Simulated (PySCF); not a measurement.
# Single-point calculation of RaH2S2

The run: single-point calculation of RaH2S2 (Ra(SH)2). Method and program: RKS PBE0, Ra CRENBL with ECP78, S def2-SVP, H def2-SVP; non-relativistic Hamiltonian with a scalar-relativistic core potential; density fitting (PySCF 2.14.0).

It belongs to a series of runs on one base structure; here: finer grid at the relaxed geometry.

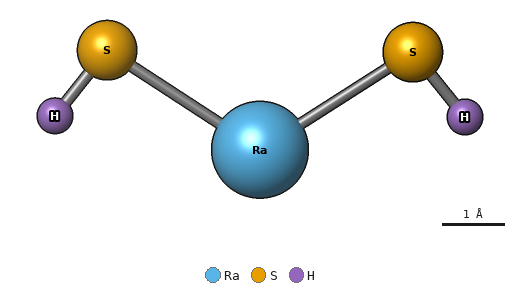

**Figure 1.** The structure as given in the input (ball-and-stick view, seen on its broad side). Sticks mark near contacts. Bond lengths as drawn: H–S 1.35 Å and Ra–S 2.95 Å.

Key numbers:

- outcome: converged
- total energy: −821.235803 hartree
- HOMO: −5.88 eV
- LUMO: −2.09 eV
- largest force (length of the vector): 0.012 eV/Å
- dipole moment: 9.89 D
- hardware: 2 threads of Arm Neoverse V1, 24 GiB of memory available, shared host
- wall time: 6.7 s (CPU time 13 s)
- peak memory: 0.8 GiB

Input file:
```python
mol = gto.M(atom='''
Ra     0.00000     0.00000    -0.53333
S      2.46746    -0.21796     1.06444
H      3.31054    -0.14482     0.00732
S     -2.46746     0.21796     1.06444
H     -3.31054     0.14482     0.00732''',
    basis={'Ra': 'CRENBL', 'S': 'def2-SVP', 'H': 'def2-SVP'},
    ecp={'Ra': 'CRENBL'},
    charge=0, spin=0)
mf = dft.RKS(mol, xc='PBE0')
mf.grids.atom_grid = (75, 302)  # f atoms: at least (60, 302), unpruned
mf = mf.density_fit()  # Ra AutoAux, S def2-universal-JKFIT, H def2-universal-JKFIT
mf.conv_tol = 1e-09; mf.max_cycle = 55
mf.kernel(dm0)
```

The script is an equivalent of the set-up of the self-consistent field. The run itself was carried out by a driver, which started from the orbitals of the step before it where there was one and computed the further properties.

Command:
```bash
OMP_NUM_THREADS=2 python <driver script>
```

The program's output:
```
init E= -821.235802539341
  HOMO = -0.215964786688066  LUMO = -0.0766571852843528  gap/eV = 3.79075
cycle= 1 E= -821.235802735526  delta_E= -1.96e-07  |g|= 9.83e-05  |ddm|= 0.00131
  HOMO = -0.215949982160763  LUMO = -0.0766579793665679  gap/eV = 3.79033
cycle= 2 E= -821.235802738264  delta_E= -2.74e-09  |g|= 6.86e-05  |ddm|= 0.00077
  HOMO = -0.215959847816351  LUMO = -0.0766563613105048  gap/eV = 3.79064
cycle= 3 E= -821.235802739737  delta_E= -1.47e-09  |g|= 1.85e-05  |ddm|= 0.000539
  HOMO = -0.215956907171973  LUMO = -0.0766572461421305  gap/eV = 3.79054
cycle= 4 E= -821.235802739855  delta_E= -1.18e-10  |g|= 6.72e-06  |ddm|= 0.0002
  HOMO = -0.215958396870686  LUMO = -0.0766567046500669  gap/eV = 3.79059
Extra cycle  E= -821.235802739851  delta_E= 4.43e-12  |g|= 7.35e-06  |ddm|= 0.00011
converged SCF energy = -821.235802739851
```

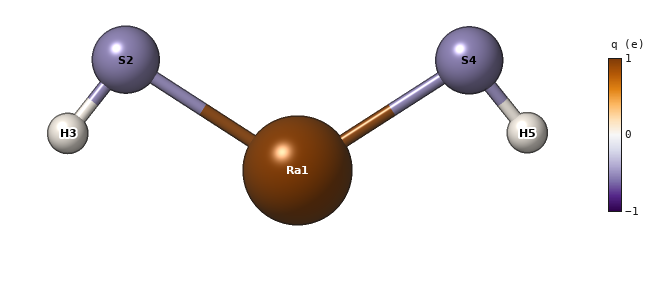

**Figure 2.** Mulliken charges, as the colour of each atom (ball-and-stick view, seen on its broad side; atoms are numbered from 1 in the order of the input). By element: Ra +0.96, S −0.54 and H +0.05 e.
